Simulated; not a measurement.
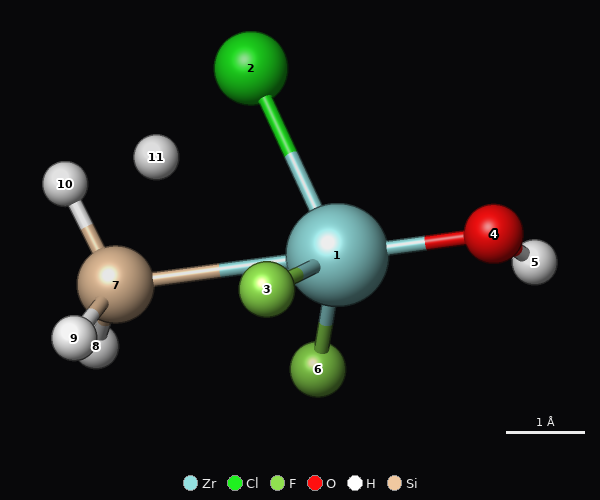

Fig. 1: The input geometry (ball-and-stick view, seen at a tilt; atoms are numbered from 1 in the order of the input). Sticks mark near contacts. Bond lengths as drawn: Cl–Zr 2.87 Å, F–Zr 1.98 Å, H–O 1.01 Å, H–Si 1.46 Å, O–Zr 2.07 Å and Si–Zr 2.91 Å.

**ZrSiH$_{5}$ClOF$_{2}$: geometry relaxation (part 1 of 2)**

System: ZrSiH$_{5}$ClOF$_{2}$.
Method: RKS PBE-D4/def2-SVP.

The input holds or restrains some coordinates. It belongs to a series of runs on one base structure; here: pulled along the bonds that form and break, towards end B. Figures and captions count atoms from 1; the log counts them from 0 in places.

### Input
```yaml
crystal:
  periodic: [false, false, false]
  atoms:
    - { symbol: Zr, position_ang: [0.0, 0.0, 0.0] }
    - { symbol: Cl, position_ang: [0.0, 0.0, 2.87] }
    - { symbol: F, position_ang: [1.8671, 0.0, -0.6593] }
    - { symbol: O, position_ang: [-0.975, 1.6891, -0.6893] }
    - { symbol: H, position_ang: [-1.9328, 1.4584, -0.9117] }
    - { symbol: F, position_ang: [-0.9326, -1.6157, -0.6593] }
    - { symbol: Si, position_ang: [1.5188, -2.3064, 0.9176] }
    - { symbol: H, position_ang: [0.7001, -3.509, 0.7954] }
    - { symbol: H, position_ang: [2.722, -2.4528, 0.1037] }
    - { symbol: H, position_ang: [1.8974, -2.1161, 2.3147] }
    - { symbol: H, position_ang: [0.8764, -1.3309, 2.2944] }
basis:
  gaussian: { orbitals: def2-SVP }
hamiltonian:
  xc: pbe
  dispersion: d4
relax:
  f_tol: 0.15
  max_steps: 25
  restrain:
    - { distance: [0, 6], at: 2.61, k: 30.0 }
    - { distance: [10, 1], at: 1.37, k: 30.0 }
    - { distance: [0, 1], at: 3.72, k: 30.0 }
    - { distance: [10, 6], at: 2.66, k: 30.0 }
```

Hardware: 4 threads of Arm Neoverse V2, 24 GiB of memory available, shared host.

Command:
```bash
dft run input.yaml --threads 4 --pin off --max-ram 5120MiB --backend cpu --events-out ev --progress --plain --runs-dir out
```

### The program's output
```
The last accepted step is kept in [file] (removed where the run ends without a failure and the disk answers)
Engine: dft, aarch64-unknown-linux-gnu
Functional definition: PBE
  parameter kappa = 0.804
  parameter beta = 0.06672455060314922
  exchange = pbe_x(kappa = kappa, mu = beta*pi^2/3)
  correlation = pbe_c(beta = beta)
1398 factors; their error is unknown
mean field evaluation 1: about -29207.3503 eV, gradient 7.8e1 eV
mean field evaluation 2: about -28946.4062 eV, gradient 3.3e2 eV
mean field evaluation 4: about -29215.9775 eV, gradient 3.0e1 eV
mean field evaluation 8: about -29218.7421 eV, gradient 5.6e-1 eV
mean field evaluation 16: about -29218.6701 eV, gradient 3.2e-3 eV
mean field -29218.67014342 eV, -1073.7663226447 hartree, gradient 6.4e-5 eV, S^2 0.000000; 0 other end points of the search recorded, 0 dependent functions left out
the calculation of the forces begins
reference -29218.67022477 eV, -1073.7663256341 hartree; 37, 37 occupied and 97, 97 virtual orbitals, 1398 factors
relax step   1: F+E_penalty+E_count = -29218.95103279 eV  Δ(F+E_penalty+E_count) = +0.000e0 eV  max|allowed force component| = 1.975e0 eV/Å  E_restraint = 24.71771799 eV  max|allowed force component, restraints' pulls added| = 2.323e1 eV/Å  Δτ_max = 0.0000 Å  (32 SCF iters, accepted)
  distance Zr 0 - Si 6 = 2.9100 Å
  distance H 10 - Cl 1 = 1.6943 Å
  distance Zr 0 - Cl 1 = 2.8700 Å
  distance H 10 - Si 6 = 1.8055 Å
these checks for a lower state are left out or cut short: starts, cluster_reference, orbital_swaps, neighbouring_geometries, increment
1398 factors; their error is unknown
mean field -29218.61606749 eV, -1073.7643353908 hartree, gradient 1.8e-5 eV, S^2 0.000000; 0 other end points of the search recorded, 0 dependent functions left out
[... from here on the field's lines of each further geometry are left out, up to the last ...]
relax step   2: F+E_penalty+E_count = -29218.89309293 eV  Δ(F+E_penalty+E_count) = +5.794e-2 eV  max|allowed force component| = 1.795e0 eV/Å  E_restraint = 10.86138333 eV  max|allowed force component, restraints' pulls added| = 1.510e1 eV/Å  Δτ_max = 0.1948 Å  (38 SCF iters, accepted)
relax step   3: F+E_penalty+E_count = -29218.74573346 eV  Δ(F+E_penalty+E_count) = +1.474e-1 eV  max|allowed force component| = 3.108e0 eV/Å  E_restraint = 3.23331943 eV  max|allowed force component, restraints' pulls added| = 8.131e0 eV/Å  Δτ_max = 0.1947 Å  (37 SCF iters, accepted)
relax step   4: F+E_penalty+E_count = -29218.92942523 eV  Δ(F+E_penalty+E_count) = -1.837e-1 eV  max|allowed force component| = 3.136e0 eV/Å  E_restraint = 0.36181053 eV  max|allowed force component, restraints' pulls added| = 2.476e0 eV/Å  Δτ_max = 0.1945 Å  (38 SCF iters, accepted)
relax step   5: F+E_penalty+E_count = -29219.54320336 eV  Δ(F+E_penalty+E_count) = -6.138e-1 eV  max|allowed force component| = 2.097e0 eV/Å  E_restraint = 0.05667567 eV  max|allowed force component, restraints' pulls added| = 8.516e-1 eV/Å  Δτ_max = 0.1995 Å  (35 SCF iters, accepted)
relax step   6: F+E_penalty+E_count = -29219.94945199 eV  Δ(F+E_penalty+E_count) = -4.062e-1 eV  max|allowed force component| = 1.160e0 eV/Å  E_restraint = 0.04946678 eV  max|allowed force component, restraints' pulls added| = 5.515e-1 eV/Å  Δτ_max = 0.1950 Å  (36 SCF iters, accepted)
relax step   7: F+E_penalty+E_count = -29220.22523095 eV  Δ(F+E_penalty+E_count) = -2.758e-1 eV  max|allowed force component| = 8.898e-1 eV/Å  E_restraint = 0.04158350 eV  max|allowed force component, restraints' pulls added| = 3.767e-1 eV/Å  Δτ_max = 0.1950 Å  (35 SCF iters, accepted)
relax step   8: F+E_penalty+E_count = -29220.40659416 eV  Δ(F+E_penalty+E_count) = -1.814e-1 eV  max|allowed force component| = 7.727e-1 eV/Å  E_restraint = 0.03426181 eV  max|allowed force component, restraints' pulls added| = 3.165e-1 eV/Å  Δτ_max = 0.1999 Å  (36 SCF iters, accepted)
relax step   9: F+E_penalty+E_count = -29220.50482921 eV  Δ(F+E_penalty+E_count) = -9.824e-2 eV  max|allowed force component| = 1.139e0 eV/Å  E_restraint = 0.03141455 eV  max|allowed force component, restraints' pulls added| = 5.078e-1 eV/Å  Δτ_max = 0.1950 Å  (36 SCF iters, accepted)
relax step  10: F+E_penalty+E_count = -29220.52622035 eV  Δ(F+E_penalty+E_count) = -2.139e-2 eV  max|allowed force component| = 1.121e0 eV/Å  E_restraint = 0.02997328 eV  max|allowed force component, restraints' pulls added| = 9.633e-1 eV/Å  Δτ_max = 0.1947 Å  (35 SCF iters, accepted)
relax step  11: F+E_penalty+E_count = -29220.59319163 eV  Δ(F+E_penalty+E_count) = -6.697e-2 eV  max|allowed force component| = 9.250e-1 eV/Å  E_restraint = 0.03166451 eV  max|allowed force component, restraints' pulls added| = 3.197e-1 eV/Å  Δτ_max = 0.2000 Å  (35 SCF iters, accepted)
relax step  12: F+E_penalty+E_count = -29220.58727268 eV  Δ(F+E_penalty+E_count) = +5.919e-3 eV  max|allowed force component| = 1.246e0 eV/Å  E_restraint = 0.03246495 eV  max|allowed force component, restraints' pulls added| = 1.246e0 eV/Å  Δτ_max = 0.1925 Å  (35 SCF iters, rejected (line search))
relax step  13: F+E_penalty+E_count = -29220.61849266 eV  Δ(F+E_penalty+E_count) = -2.530e-2 eV  max|allowed force component| = 9.198e-1 eV/Å  E_restraint = 0.03208150 eV  max|allowed force component, restraints' pulls added| = 2.415e-1 eV/Å  Δτ_max = 0.0963 Å  (28 SCF iters, accepted)
relax step  14: F+E_penalty+E_count = -29220.64562229 eV  Δ(F+E_penalty+E_count) = -2.713e-2 eV  max|allowed force component| = 9.247e-1 eV/Å  E_restraint = 0.03337605 eV  max|allowed force component, restraints' pulls added| = 2.593e-1 eV/Å  Δτ_max = 0.0990 Å  (29 SCF iters, accepted)
relax step  15: F+E_penalty+E_count = -29220.68029853 eV  Δ(F+E_penalty+E_count) = -3.468e-2 eV  max|allowed force component| = 1.030e0 eV/Å  E_restraint = 0.03266049 eV  max|allowed force component, restraints' pulls added| = 3.131e-1 eV/Å  Δτ_max = 0.1490 Å  (35 SCF iters, accepted)
relax step  16: F+E_penalty+E_count = -29220.72507705 eV  Δ(F+E_penalty+E_count) = -4.478e-2 eV  max|allowed force component| = 1.078e0 eV/Å  E_restraint = 0.03214264 eV  max|allowed force component, restraints' pulls added| = 3.712e-1 eV/Å  Δτ_max = 0.1994 Å  (35 SCF iters, accepted)
relax step  17: F+E_penalty+E_count = -29220.76301076 eV  Δ(F+E_penalty+E_count) = -3.793e-2 eV  max|allowed force component| = 1.186e0 eV/Å  E_restraint = 0.02587616 eV  max|allowed force component, restraints' pulls added| = 4.102e-1 eV/Å  Δτ_max = 0.1973 Å  (36 SCF iters, accepted)
relax step  18: F+E_penalty+E_count = -29220.82936291 eV  Δ(F+E_penalty+E_count) = -6.635e-2 eV  max|allowed force component| = 9.916e-1 eV/Å  E_restraint = 0.02923033 eV  max|allowed force component, restraints' pulls added| = 2.640e-1 eV/Å  Δτ_max = 0.2000 Å  (35 SCF iters, accepted)
relax step  19: F+E_penalty+E_count = -29220.85654762 eV  Δ(F+E_penalty+E_count) = -2.718e-2 eV  max|allowed force component| = 1.024e0 eV/Å  E_restraint = 0.03258911 eV  max|allowed force component, restraints' pulls added| = 1.024e0 eV/Å  Δτ_max = 0.2000 Å  (29 SCF iters, accepted)
relax step  20: F+E_penalty+E_count = -29220.82223938 eV  Δ(F+E_penalty+E_count) = +3.431e-2 eV  max|allowed force component| = 1.722e0 eV/Å  E_restraint = 0.03324634 eV  max|allowed force component, restraints' pulls added| = 1.722e0 eV/Å  Δτ_max = 0.1951 Å  (35 SCF iters, rejected (line search))
relax step  21: F+E_penalty+E_count = -29220.87128919 eV  Δ(F+E_penalty+E_count) = -1.474e-2 eV  max|allowed force component| = 9.885e-1 eV/Å  E_restraint = 0.02499635 eV  max|allowed force component, restraints' pulls added| = 1.820e-1 eV/Å  Δτ_max = 0.0951 Å  (30 SCF iters, accepted)
relax step  22: F+E_penalty+E_count = -29220.88017476 eV  Δ(F+E_penalty+E_count) = -8.886e-3 eV  max|allowed force component| = 8.535e-1 eV/Å  E_restraint = 0.02660697 eV  max|allowed force component, restraints' pulls added| = 1.540e-1 eV/Å  Δτ_max = 0.1000 Å  (31 SCF iters, accepted)
relax step  23: F+E_penalty+E_count = -29220.87906452 eV  Δ(F+E_penalty+E_count) = +1.110e-3 eV  max|allowed force component| = 9.397e-1 eV/Å  E_restraint = 0.02818214 eV  max|allowed force component, restraints' pulls added| = 2.894e-1 eV/Å  Δτ_max = 0.1478 Å  (30 SCF iters, rejected (line search))
the calculation of the forces begins
reference -29220.61494085 eV, -1073.8377926322 hartree; 37, 37 occupied and 97, 97 virtual orbitals, 1398 factors
relax step  24: F+E_penalty+E_count = -29220.88444948 eV  Δ(F+E_penalty+E_count) = -4.275e-3 eV  max|allowed force component| = 8.483e-1 eV/Å  E_restraint = 0.02863738 eV  max|allowed force component, restraints' pulls added| = 1.422e-1 eV/Å  Δτ_max = 0.0719 Å  (29 SCF iters, accepted)
```

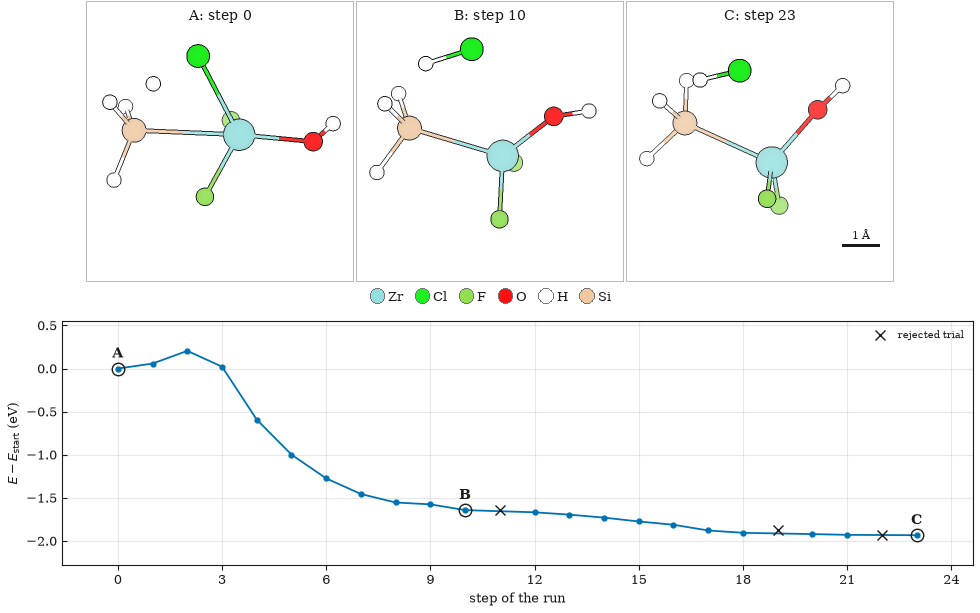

Fig. 2: Frames of the restrained relaxation (ball-and-stick view, seen at a tilt) above the curves, on which the letters mark them (the first geometry is step 0 here and step 1 in the log).

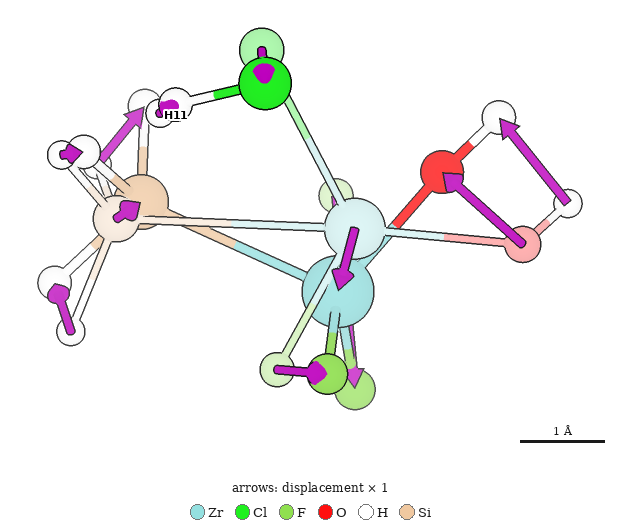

Fig. 3: Start (faint) and end (solid) with the displacements as pink arrows, at true length (ball-and-stick view, seen at a tilt). The two geometries are laid on each other by the best rigid fit. After 23 geometry steps the energy has fallen by 1.933 eV. Largest force component: 2 eV/Å at the start, 0.85 eV/Å at the end. The line search rejected the trial steps at points 11, 19, 22 (counted from 0) and went back. The largest move after the best rigid fit is that of F6, 2.34 Å. Largest moves by element: F 2.34 Å, O 1.58 Å, H 1.32 Å, Zr 0.85 Å, Cl 0.82 Å, Si 0.48 Å. Among the contacts that change: Zr1–Cl2 2.870 → 3.715 Å, Cl2–H11 1.694 → 1.346 Å, Zr1–Si7 2.910 → 2.646 Å, Zr1–O4 2.069 → 1.906 Å. Bonds break: Zr1–Cl2 (2.87 → 3.71 Å). Among the angles that change: O4–Zr1–Si7 176.6° → 105.4°, Zr1–O4–H5 109.5° → 161.9°, F3–Zr1–Si7 67.2° → 108.4°. (Atoms are counted from 1 in the order of the input.)

```
  distance Zr 0 - Si 6 = 2.6459 Å
  distance H 10 - Cl 1 = 1.3456 Å
  distance Zr 0 - Cl 1 = 3.7150 Å
  distance H 10 - Si 6 = 2.6588 Å
1398 factors; their error is unknown
mean field -29220.61486050 eV, -1073.8377896792 hartree, gradient 2.3e-5 eV, S^2 0.000000; 1 other end points of the search recorded, 0 dependent functions left out
the calculation of the forces begins
reference -29220.61494085 eV, -1073.8377926322 hartree; 37, 37 occupied and 97, 97 virtual orbitals, 1398 factors
Total energy: -29220.88452983 eV, -1073.8476998444 hartree
Atom 0 at     0.394606    -0.311799    -0.695915 Å, force    -0.203340     0.838110    -0.531721 eV/Å
Atom 1 at     0.674396     0.748608     2.853484 Å, force     0.262654    -0.687767    -0.193711 eV/Å
Atom 2 at     1.814695     0.969205    -0.654912 Å, force     0.006540     0.008969     0.000525 eV/Å
Atom 3 at    -1.347189     0.193900    -0.109331 Å, force    -0.142246     0.075888     0.047018 eV/Å
Atom 4 at    -2.084828     0.711263     0.251208 Å, force     0.076277    -0.057278    -0.021623 eV/Å
Atom 5 at     0.278676    -1.145270    -2.409305 Å, force     0.000076     0.000438     0.004776 eV/Å
Atom 6 at     1.078877    -2.365908     0.824973 Å, force     0.294218    -0.848307     0.621729 eV/Å
Atom 7 at    -0.086435    -3.230078     1.254379 Å, force     0.000875    -0.000565    -0.004219 eV/Å
Atom 8 at     2.099236    -3.300300     0.207859 Å, force    -0.013993     0.009424     0.002952 eV/Å
Atom 9 at     1.735386    -1.965245     2.149763 Å, force    -0.010535     0.009194    -0.001519 eV/Å
Atom 10 at     1.183980    -0.487775     2.703996 Å, force    -0.270527     0.651893     0.075792 eV/Å
Dipole moment:    -0.410455     0.172514     0.084653 e Å
```

### Trajectory as extended XYZ (Å, eV, eV/Å), 24 frames, from step=1 to step=24
```
11
Properties=species:S:1:pos:R:3:forces:R:3 step=1 energy=-29218.95103
Zr    0.0000    0.0000    0.0000    1.1865  -1.4780   0.1412
Cl    0.0000    0.0000    2.8700   -0.1161   0.0719  -1.1531
F     1.8671    0.0000   -0.6593   -1.7073   0.9014   0.0543
O    -0.9750    1.6891   -0.6893   -0.6952  -1.9750   0.4201
H    -1.9328    1.4584   -0.9117    1.1207   0.6680   0.1760
F    -0.9326   -1.6157   -0.6593    0.2744   1.9057   0.1478
Si    1.5188   -2.3064    0.9176   -1.2929   0.4061  -0.8444
H     0.7001   -3.5090    0.7954   -0.2833  -0.8366   0.3198
H     2.7220   -2.4528    0.1037    0.7992   0.1231  -0.1354
H     1.8974   -2.1161    2.3147    0.8423  -0.6585   1.8052
H     0.8764   -1.3309    2.2944   -0.1282   0.8722  -0.9314
11
Properties=species:S:1:pos:R:3:forces:R:3 step=2 energy=-29218.89309
Zr    0.0418   -0.0610   -0.1345    0.1749  -0.1422   0.7308
Cl    0.0174   -0.0274    3.0224    0.3917  -0.7320  -1.3114
F     1.8666    0.0085   -0.6669   -0.1732   0.9212  -0.7615
O    -0.9751    1.6688   -0.6847   -0.3024  -1.7950   0.4590
H    -1.9270    1.4636   -0.9111    0.7765   0.5426   0.1959
F    -0.9367   -1.6101   -0.6653   -0.3853   0.6966  -0.5925
Si    1.5205   -2.3205    0.8006   -1.7024   1.1947   1.7835
H     0.6964   -3.5203    0.7955   -0.2635  -1.0102   0.1102
H     2.7404   -2.4540    0.0930    1.6179  -0.2629  -0.7181
H     1.8982   -2.1254    2.3052    0.1251  -0.3917   0.0451
H     0.7989   -1.2056    2.4219   -0.2594   0.9790   0.0591
11
Properties=species:S:1:pos:R:3:forces:R:3 step=3 energy=-29218.74573
Zr    0.0808   -0.1199   -0.2517   -0.9857   1.4579   0.8094
Cl    0.0286   -0.0472    3.1536    0.2081  -0.4440  -0.9320
F     1.8811    0.0242   -0.6895    1.1713   0.9191  -1.1903
O    -0.9730    1.6417   -0.6759    0.2377  -1.7970   0.5262
H    -1.9203    1.4704   -0.9076    0.4304   0.3852   0.1876
F    -0.9509   -1.6131   -0.6846   -0.9952  -0.3955  -1.0212
Si    1.5017   -2.3124    0.6944   -1.3458   0.8801   3.1083
H     0.6943   -3.5353    0.7949   -0.1340  -0.8447  -0.0661
H     2.7682   -2.4618    0.0797    1.6468  -0.4189  -0.7972
H     1.8919   -2.1274    2.2872   -0.1782  -0.2151  -0.9413
H     0.7389   -1.1026    2.5758   -0.0554   0.4729   0.3166
11
Properties=species:S:1:pos:R:3:forces:R:3 step=4 energy=-29218.92942
Zr    0.1103   -0.1676   -0.3421   -0.9728   1.6713   0.1709
Cl    0.0124   -0.0288    3.2870   -0.0576  -0.0086  -0.5245
F     1.9258    0.0696   -0.7566    0.6832   0.6882  -0.9629
O    -0.9539    1.5715   -0.6510    0.2020  -1.4418   0.4150
H    -1.9057    1.4805   -0.8966    0.3724   0.2830   0.2421
F    -0.9963   -1.6297   -0.7470   -0.7294  -0.2519  -0.9286
Si    1.4631   -2.2787    0.6394   -0.1387  -0.2016   3.1364
H     0.6994   -3.5572    0.7861    0.0100  -0.3775  -0.1745
H     2.7959   -2.4790    0.0666    0.6945  -0.2648  -0.4398
H     1.8782   -2.1271    2.2335   -0.2529  -0.0498  -1.0030
H     0.7123   -1.0370    2.7569    0.1893  -0.0466   0.0688
```

Cost: the PBE-D4/def2-SVP relaxation behind this (11 atoms in its input) took 45 s of wall time on 4 threads of Arm Neoverse V2. The machine was shared, and the program was a development build.
